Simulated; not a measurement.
# From HSE06 to G0W0: Te3As2 (quintuple layer), part 2 of 2

Wanted: the gap of Te3As2 (quintuple layer) with a many-body correction, and the time that it takes.

HSE06, then G0W0 on it, plane waves, PAW. Known limits of the many-body steps: finite bands, screening cutoff and k mesh; no spin-orbit coupling in G0W0; screening cutoff under 40 eV.

So far. Step 2 (HSE06 levels on the mesh and at listed points): Over mesh and listed points the gap is 0.998 eV, from k = (0.100, 0.100, 0.000) to k = (0.100, 0.000, 0.000). The least direct gap found is 1.072 eV, at k = (0.100, 0.000, 0.000). On the 3×3×1 mesh alone the same run gives 1.732 eV, so that mesh misses an edge of HSE06: 1.732 − 0.998 = +0.734 eV.

In doubt: masses and optical values from hybrid runs of this build are listed as unsure (step 3), which bears on the screening that GW takes from such a start.

**3. The quasiparticle correction**

G0W0 replaces the xc potential by a self-energy built once from the orbitals of the start. Levels are corrected in the window of bands that the input names, at points of the mesh.

This step: G0W0 on HSE06, plane waves, PAW; PAW set soft_1.

Contents of input.yaml:

```yaml
crystal:
  lattice:
    - [4.0679918065, 0.0, 0.0]
    - [-2.0339959032, 3.5229842468, 0.0]
    - [0.0, 0.0, 37.1]
  atoms:
    - { symbol: Te, position: [0.0, 0.0, 0.5] }
    - { symbol: As, position: [0.3333333333, 0.6666666667, 0.5501909022] }
    - { symbol: As, position: [0.6666666667, 0.3333333333, 0.4498090978] }
    - { symbol: Te, position: [0.6666666667, 0.3333333333, 0.5934760859] }
    - { symbol: Te, position: [0.3333333333, 0.6666666667, 0.4065239141] }
  periodic: [true, true, false]
kpoints:
  mp_grid: { grid: [6, 6, 1] }
hamiltonian:
  xc: hse06
  pseudopotentials: { kind: paw, paw: { folder: soft_1 } }
scf:
  occupations: { method: fixed }
gw:
  n_empty_bands: 294
  ecut_chi: 39.0
  qp_bands: [v2, c2]
  qp_kpoints: band_edges
  screening: { model: contour_deformation }
```

Run with:

```console
$ dft run input.yaml --threads 4 --pin off --max-ram 17510MiB --backend cpu --events-out ev --progress --plain --runs-dir out
```

Numbers of over 12 decimals in the logs are rounded to 6 here.

Log:

```text
[...]
Crystal: 5 atoms, lattice volume = 531.698 Å³
Basis set: ecut = 420 eV, 10407 PW (Γ)
Bands: 47, of which v1, the nominal top of the filled ones, is band 39 counted from 1 (38 counted from 0)
Symmetry: 12 space group operations
[...]
k-points: 7 of 36
[...]
SCF iter   7: F=-30652.428507 eV  HF=-30652.428535 eV  |F-HF|=2.79e-5  |Δ(HF+E_count)|=   3.46e-5  Δρ=1.17e-4  dr2=5.33e-5  ethr=3.45e-7  ⟨swp⟩=2.9  Hψ=736  notcnv=0
SCF 1 stopped early in 7 iterations: F = -30652.428507 eV  dr2 = 5.33e-5
[...]
Frozen-core exchange: fock
SCF iter   1: F=—  HF=-30667.530483 eV  |F-HF|=—  |Δ(HF+E_count)|=         —  Δρ=2.75e-3  dr2=5.18e-2  ethr=6.83e-7  ⟨swp⟩=12.7  Hψ=1792  notcnv=0
[...]
SCF iter   6: F=-30667.520296 eV  HF=-30667.520297 eV  |F-HF|=7.44e-7  |Δ(HF+E_count)|=   3.82e-6  Δρ=6.82e-6  dr2=2.68e-6  ethr=3.86e-8  ⟨swp⟩=3.0  Hψ=742  notcnv=0
SCF 2 stopped early in 6 iterations: F = -30667.520296 eV  dr2 = 2.68e-6
hybrid outer 1: dexx = +1.666e-2 eV, tail = 1.33e-4 eV
[...]
Frozen-core exchange: fock
SCF iter   1: F=—  HF=-30667.520169 eV  |F-HF|=—  |Δ(HF+E_count)|=         —  Δρ=1.81e-5  dr2=7.02e-6  ethr=8.56e-7  ⟨swp⟩=2.4  Hψ=734  notcnv=0
[...]
SCF iter   3: F=-30667.520174 eV  HF=-30667.520174 eV  |F-HF|=2.44e-8  |Δ(HF+E_count)|=   8.95e-7  Δρ=3.78e-6  dr2=5.81e-8  ethr=4.14e-10  ⟨swp⟩=4.4  Hψ=1030  notcnv=0  defer=3
SCF 3 converged in 3 iterations: F = -30667.520174 eV  dr2 = 5.81e-8
[...]
NSCF: frozen V_eff on 7 k-points
Exchange-term sweep: 0 of 7 (spin, k) points
Exchange-term sweep: 1 of 7 (spin, k) points, by pair densities for want of memory
Exchange-term sweep: 2 of 7 (spin, k) points, by pair densities for want of memory
Exchange-term sweep: 3 of 7 (spin, k) points, by pair densities for want of memory
Exchange-term sweep: 4 of 7 (spin, k) points, by pair densities for want of memory
Exchange-term sweep: 5 of 7 (spin, k) points, by pair densities for want of memory
Exchange-term sweep: 6 of 7 (spin, k) points, by pair densities for want of memory
Exchange-term sweep: 7 of 7 (spin, k) points, by pair densities for want of memory
G₀W₀ screening: q 1/7
[... further progress lines ...]
[...]
Free energy (F): -30667.520174 eV
Frozen-core exchange: fock
[...]
Internal energy: -30667.520174 eV  (E = F + TS)
E sigma→0 (E₀):  -30667.520174 eV
Fermi energy:    -5.295902 eV
[...]
--- Band table (eV; the first three rows and the last of 7) ---
  k-point 0: bands = [... 35 lower, -6.5481, -5.8960, -5.6919, -5.6919, -4.0278, -3.8588, -3.8588]
  k-point 1: bands = [... 35 lower, -7.2307, -5.8385, -5.5607, -5.2959, -3.7520, -3.4662, -3.2434]
  k-point 2: bands = [... 35 lower, -7.6709, -6.6373, -5.9164, -5.8374, -3.5873, -3.0888, -2.8900]
  k-point 6: bands = [... 35 lower, -8.5953, -6.8801, -5.8732, -5.8732, -3.2803, -2.6232, -2.6232]
  the weakly bound empty levels are not read free of the cell's end (exact_exchange)
  guard bands above this table: 5 of the run's 47 bands. The solve was not asked for them (output.publish_guard_bands: true or output.eigenvalues: true publishes all)
--- G₀W₀: contour deformation, 6 samples at zero and on the imaginary axis and 1 off it, 36 q-points, 294 empty bands' worth ---
  eigenvalues of the whole cell's RPA ε∞ on this k-mesh (on a slab, of 1 + 4πα/V) = 1.2479, 9.5648, 9.5648; static W/v taken at q = 0 is 0.276537
  gw.qp_kpoints: band_edges: 7 of 7 stored k-points solved, in 1 pass; an edge of the gap read off the rows below is read off those points alone
    ik  band        ε_KS         Σx   Σc(E_QP)       V_xc       Z   E_QP_lin       E_QP  E_QP is
     0    38     -5.6919   -15.0484     1.1728   -14.2584  0.7367    -5.3127    -5.3091  root
     0    39     -5.6919   -15.0484     1.1728   -14.2584  0.7367    -5.3127    -5.3091  root
     0    40     -4.0278   -10.3105    -2.8652   -13.5732  0.7503    -3.6263    -3.6304  root
     0    41     -3.8588   -10.9214    -2.2545   -13.5956  0.7381    -3.4345    -3.4390  root
     1    38     -5.5607   -15.2328     1.2086   -14.4243  0.7371    -5.1644    -5.1607  root
     1    39     -5.2959   -14.8540     0.8745   -14.3640  0.7399    -4.9146    -4.9114  root
     1    40     -3.7520   -10.3931    -2.6959   -13.4777  0.7450    -3.3593    -3.3633  root
     1    41     -3.4662   -10.9252    -2.4249   -13.7691  0.7350    -3.0422    -3.0472  root
     2    38     -5.9164   -14.0097     0.8218   -13.5086  0.7330    -5.5983    -5.5957  root
     2    39     -5.8374   -15.1172     1.3225   -14.1810  0.7325    -5.4549    -5.4511  root
     2    40     -3.5873    -9.8364    -2.8335   -13.0087  0.7435    -3.2453    -3.2485  root
     2    41     -3.0888   -10.6904    -2.6420   -13.7280  0.7299    -2.6881    -2.6933  root
     3    38     -6.2486   -14.4344     1.2228   -13.5419  0.7260    -5.9216    -5.9183  root
     3    39     -6.0218   -15.0723     1.3934   -14.0594  0.7293    -5.6452    -5.6413  root
     3    40     -3.9568    -9.4799    -2.6928   -12.4771  0.7448    -3.6498    -3.6523  root
     3    41     -3.0478   -10.5075    -2.6964   -13.5846  0.7294    -2.6620    -2.6670  root
     4    38     -5.7602   -14.3316     0.8976   -13.7792  0.7339    -5.4179    -5.4150  root
     4    39     -5.4892   -14.8199     0.9153   -14.2850  0.7384    -5.1121    -5.1088  root
     4    40     -3.6235   -10.4951    -2.5233   -13.4067  0.7427    -3.2311    -3.2352  root
     4    41     -3.1651    -9.8911    -2.7924   -13.0138  0.7334    -2.8314    -2.8349  root
     5    38     -6.1049   -14.8259     1.3691   -13.8170  0.7269    -5.7484    -5.7447  root
     5    39     -5.6472   -14.7131     0.9969   -14.0847  0.7358    -5.2820    -5.2787  root
     5    40     -3.7034    -9.7004    -2.6069   -12.6250  0.7424    -3.3829    -3.3857  root
     5    41     -2.8126    -9.9753    -2.9378   -13.2480  0.7265    -2.4732    -2.4777  root
     6    38     -5.8732   -14.6791     1.1978   -13.8365  0.7315    -5.5214    -5.5181  root
     6    39     -5.8732   -14.6791     1.1978   -13.8365  0.7315    -5.5214    -5.5181  root
     6    40     -3.2803    -9.3969    -2.8915   -12.5842  0.7375    -2.9818    -2.9845  root
     6    41     -2.6232   -10.0375    -2.9990   -13.3737  0.7224    -2.2827    -2.2862  root
```

It took 15 min on 4 threads of Arm Neoverse V2, shared host; peak memory 8.7 GiB.

This step gave:

| Item | Value |
| --- | --- |
| bands summed | 333 |
| plane waves in the screening matrix | 277 |
| q-points in the mesh | 36 |
| G0W0 gap over the corrected points | 1.259 eV |
| k of the valence top | 0, 0.1667, 0 |
| k of the conduction bottom | 0, -0.5, 0 |
| starting gap on the mesh | 1.268 eV |
| Z at the valence top | 0.7399 |
| Z at the conduction bottom | 0.7448 |
| least direct G0W0 gap over the corrected points | 1.548 eV |

Over all 7 irreducible mesh points the G0W0 gap is 1.259 eV, from k = (0.000, 0.167, 0.000) to k = (0.000, -0.500, 0.000). The HSE06 gap of this run on the mesh is 1.268 eV. Other states bound it: the two that bound the G0W0 gap lie 1.339 eV apart in HSE06, so state for state the correction is 1.259 − 1.339 = −0.080 eV, while gap against gap it is 1.259 − 1.268 = −0.009 eV. The start of this run differs from the step before in mesh (3×3×1 and 6×6×1).

Labels follow the order of the start: v1 is the top filled band, c1 the lowest empty one; levels that stay degenerate share a row, the window can cut a multiplet, doubted levels are not marked in this list, bands outside the window were not corrected, and the list may be a part of the corrected levels. Levels before and after the correction, in eV, zero at the valence-band top of each column:

|  | conduction bottom | valence top |
| --- | --- | --- |
| HSE06 | 1.27 | 0.00 |
| G0W0 | 1.26 | 0.00 |

|  | level | occupation | energy (eV) |
| --- | --- | --- | --- |
| HSE06 | (0 0.167 0) v2 | 2 | -0.265 |
| HSE06 | (0 0.167 0) v1 | 2 | 0.000 |
| HSE06 | (0 0.167 0) c1 | 0 | 1.544 |
| HSE06 | (0 0.167 0) c2 | 0 | 1.830 |
| HSE06 | (0 -0.5 0) v2 | 2 | -0.953 |
| HSE06 | (0 -0.5 0) v1 | 2 | -0.726 |
| HSE06 | (0 -0.5 0) c1 | 0 | 1.339 |
| HSE06 | (0 -0.5 0) c2 | 0 | 2.248 |
| G0W0 | (0 0.167 0) v2 | 2 | -0.249 |
| G0W0 | (0 0.167 0) v1 | 2 | 0.000 |
| G0W0 | (0 0.167 0) c1 | 0 | 1.548 |
| G0W0 | (0 0.167 0) c2 | 0 | 1.864 |
| G0W0 | (0 -0.5 0) v2 | 2 | -1.007 |
| G0W0 | (0 -0.5 0) v1 | 2 | -0.730 |
| G0W0 | (0 -0.5 0) c1 | 0 | 1.259 |
| G0W0 | (0 -0.5 0) c2 | 0 | 2.244 |

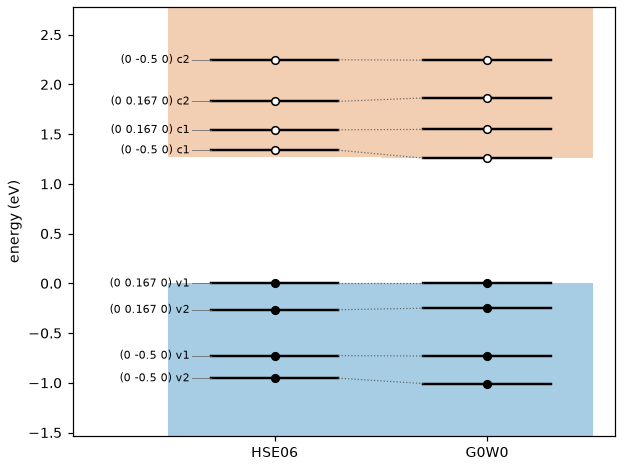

Levels before and after the correction. Shaded: valence and conduction bands. Filled marks are occupied levels, open marks empty ones.

The parts of the quasiparticle energy for the two states that bound the G0W0 gap, in eV on the run's own scale (QP = start + Σx + Σc − Vxc, with Σc at the quasiparticle energy):

| edge | k | band | start | Σx | Σc | Vxc | Z | QP |
| --- | --- | --- | --- | --- | --- | --- | --- | --- |
| valence top | (0.000, 0.167, 0.000) | 39 | −5.296 | −14.854 | 0.875 | −14.364 | 0.740 | −4.911 |
| conduction bottom | (0.000, -0.500, 0.000) | 40 | −3.957 | −9.480 | −2.693 | −12.477 | 0.745 | −3.652 |

For a hybrid start, Vxc holds its share of exact exchange.

**4. The runs together**

Each gap is the least one over the points named; times are wall times on shared hosts, not benchmarks. A G0W0 time includes the run's own self-consistent start. Runs with listed points see these and the mesh alone, so an edge that moves elsewhere is missed.

| level | mesh | files, cutoff | bands summed, screening | points | gap (eV) | valence top | conduction bottom | least direct gap (eV) | time |
| --- | --- | --- | --- | --- | --- | --- | --- | --- | --- |
| HSE06 | 3×3×1 | soft_1 PAW, 420 eV | - | mesh and listed points | 0.998 | (0.100, 0.100, 0.000) | (0.100, 0.000, 0.000) | 1.072 | 87 s |
| G0W0@HSE06 | 6×6×1 | soft_1 PAW, 420 eV | 333, 39 eV | all 7 irreducible mesh points | 1.259 | (0.000, 0.167, 0.000) | (0.000, -0.500, 0.000) | 1.548 | 15 min |

**5. Outcome**

| Property | Result |
| --- | --- |
| HSE06 gap over mesh and listed points | 0.998 eV, from k = (0.100, 0.100, 0.000) to k = (0.100, 0.000, 0.000) |
| G0W0@HSE06 gap over all 7 irreducible mesh points | 1.259 eV, from k = (0.000, 0.167, 0.000) to k = (0.000, -0.500, 0.000) |
| GW settings | 6×6×1 mesh, 294 empty bands, screening to 39 eV, PAW set soft_1 files |
| known limits | finite bands, screening cutoff and k mesh; no spin-orbit coupling in G0W0; screening cutoff under 40 eV |

In words: Over all 7 irreducible mesh points the G0W0 gap is 1.259 eV, from k = (0.000, 0.167, 0.000) to k = (0.000, -0.500, 0.000). The HSE06 gap of this run on the mesh is 1.268 eV. Other states bound it: the two that bound the G0W0 gap lie 1.339 eV apart in HSE06, so state for state the correction is 1.259 − 1.339 = −0.080 eV, while gap against gap it is 1.259 − 1.268 = −0.009 eV. The valence state moves by −4.911 − (−5.296) = +0.385 eV and the conduction state by −3.652 − (−3.957) = +0.305 eV, on the run's own scale; how far single levels stand from their limit in bands is not shown. Over mesh and listed points, HSE06 puts the valence top at k = (0.100, 0.100, 0.000) and conduction bottom at k = (0.100, 0.000, 0.000), where no G0W0 correction was computed. The G0W0 gap over the whole zone is therefore not known from this run; at its settings it can only be equal to or under the 1.259 eV found, and no correction is carried over from another point. For the start itself the gap is 0.998 eV over mesh and listed points and 1.268 eV on the mesh of the G0W0 run, in runs that differ in mesh (3×3×1 and 6×6×1). No second run with other bands and screening cutoff is shown, so the distance to the basis limit is not known. On another start, G0W0@PBE runs of this series (6×6×1 mesh, soft_1 PAW; not shown as steps) give 1.103 eV with 142 bands and 19.5 eV, 1.104 eV with 333 bands and 39 eV and 1.152 eV with 671 bands and 65 eV. G0W0 on other starts in this series, not shown as steps and not all at these settings: 1.104 eV on PBE (6×6×1, soft_1 PAW, 333 bands, 39 eV). Two runs of this series at another level, not shown as steps, test spin-orbit coupling. PBE+SOC against PBE: 0.569 − 0.653 = −0.084 eV. Mesh, set of files and cutoff are the same, but the valence top and conduction bottom lie at other k points, so this need not be the shift of one pair of states. What spin-orbit coupling does to the G0W0 levels was not computed, so no sum with the G0W0 gap is formed. The G0W0 runs are scalar-relativistic. No pair of G0W0 runs that differ in the mesh alone is shown (6×6×1 is a supercell whose nearest images lie 24 Å apart), so the error from the mesh is not known here. G0W0 is shown with one set of atomic data (soft_1 PAW), so the error from the files is not known here. A screening cutoff under 40 eV is crude: G0W0@HSE06 with 333 bands at 39 eV.

[Paths, hosts, dates, memory and timing lines, banners, echoed tables and standing remarks are left out of the program output.]

[Logs are printed without paths, hosts, clocks, repeated set-up lines and the standing remarks that a program may print on its own settings, such as how far it seeks lower states.]

[Runs of the session that timed out or met a known fault of the program may be left out.]

[Cells called generated may have been cut or substituted from an entry of the Crystallography Open Database or the Materials Project.]

[Hosts, paths, dates, database ids (printed as entryN), source tags and the programs' standing remarks are cut or masked in the printed files.]
